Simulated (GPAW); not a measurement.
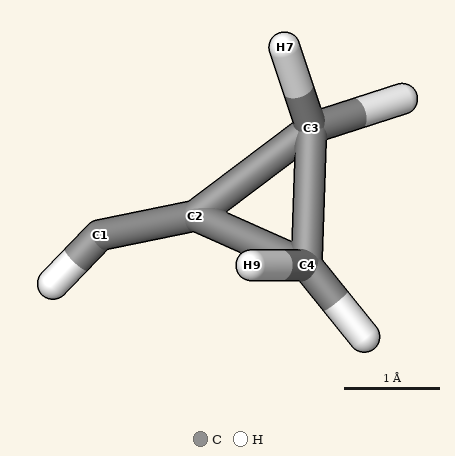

*The structure as given in the input (stick view, seen at a tilt; atoms are numbered from 1 in the order of the input).*

Bond lengths as drawn: C–C 1.34 to 1.63 Å and C–H 0.73 to 1.21 Å.

# Property calculation of C4H5

- system: C4H5, multiplicity 2, SMILES [CH]=C1CC1
- method: OLYP/dzp, UKS, scalar-relativistic datasets (GPAW 26.7.0)

The atoms were displaced at random from an optimised geometry.

### The input (run.py)
```python
import numpy as np
from ase.io import read
from ase.units import Debye
from gpaw import GPAW, setup_paths
from gpaw.atom.configurations import parameters
from gpaw.atom.generator import Generator
from gpaw.utilities.adjust_cell import adjust_cell

# Structure
atoms = read("molecule.xyz")
adjust_cell(atoms, 5.0, h=0.18)
atoms.set_initial_magnetic_moments([1.0, 0.0, 0.0, 0.0, 0.0, 0.0, 0.0, 0.0, 0.0])

# PAW datasets for this functional
for symbol in ["C", "H"]:
    Generator(symbol, xcname="GGA_X_OPTX+GGA_C_LYP", scalarrel=True, nofiles=True, txt=None).run(**parameters[symbol])
setup_paths.insert(0, ".")

# Ground state
gpaw_calc = GPAW(mode="lcao",
                 poissonsolver={"name": "MomentCorrectionPoissonSolver", "poissonsolver": "fast", "moment_corrections": 4},
                 h=0.18,
                 basis="dzp",
                 occupations={"name": "fermi-dirac", "width": 0.0, "fixmagmom": True},
                 xc="GGA_X_OPTX+GGA_C_LYP",
                 symmetry="off",
                 maxiter=100,
                 txt="molecule.txt")
atoms.calc = gpaw_calc

energy = atoms.get_potential_energy()
print(f"Energy = {energy:.5f} eV")
dipole = atoms.get_dipole_moment() / Debye
print(f"Dipole = {np.linalg.norm(dipole):.3f} D")
print("Moments:", atoms.get_magnetic_moments().round(3))

# Non-self-consistent energies
nsc = {}
for xc in ["PW91", "AM05", "revPBE", "PBE", "GGA_X_SOGGA11+GGA_C_SOGGA11", "GGA_X_B88+GGA_C_P86", "LDA_X+LDA_C_VWN", "GGA_X_B88+GGA_C_PW91"]:
    nsc[xc] = energy + gpaw_calc.get_xc_difference(xc)
    print(f'{xc:32} {nsc[xc]:12.4f} eV')
```

### File molecule.xyz
```
9

C     -0.991538     1.208111    -1.347873
C     -0.371455     0.459149    -0.429829
C      1.014914     0.050562     0.187481
C     -0.219992    -0.889477     0.474875
H     -1.653672     1.286738    -1.639886
H      1.988082    -0.413628    -0.355608
H      1.332196     0.721044     1.023341
H     -0.371652    -1.815134     0.207676
H     -0.774622    -0.550877     1.337439
```

Machine: 1 thread of Arm Neoverse V1, 24 GiB of memory available, shared host.

Launch command:
```bash
python3 -u run.py | tee run.out
```

### Log
```
Energy = -40.47536 eV
Dipole = 1.286 D
Moments: [ 0.302 -0.051  0.037  0.071  0.016 -0.001  0.001 -0.001 -0.002]
PW91                                 -38.3161 eV
AM05                                  -7.4655 eV
revPBE                               -40.9526 eV
PBE                                  -36.1716 eV
GGA_X_SOGGA11+GGA_C_SOGGA11          -42.4482 eV
GGA_X_B88+GGA_C_P86                  -41.8450 eV
LDA_X+LDA_C_VWN                       -1.5730 eV
GGA_X_B88+GGA_C_PW91                 -41.4477 eV
```

### Summary

```tsv
quantity	value
outcome	converged
energy relative to the program's reference atoms	−40.4754 eV
basis functions	77
dipole moment	1.29 D
wall time	65 s
peak memory	1.8 GiB
```

### Remarks

Further notes kept with the run: datasets made with stock radii, not tested.
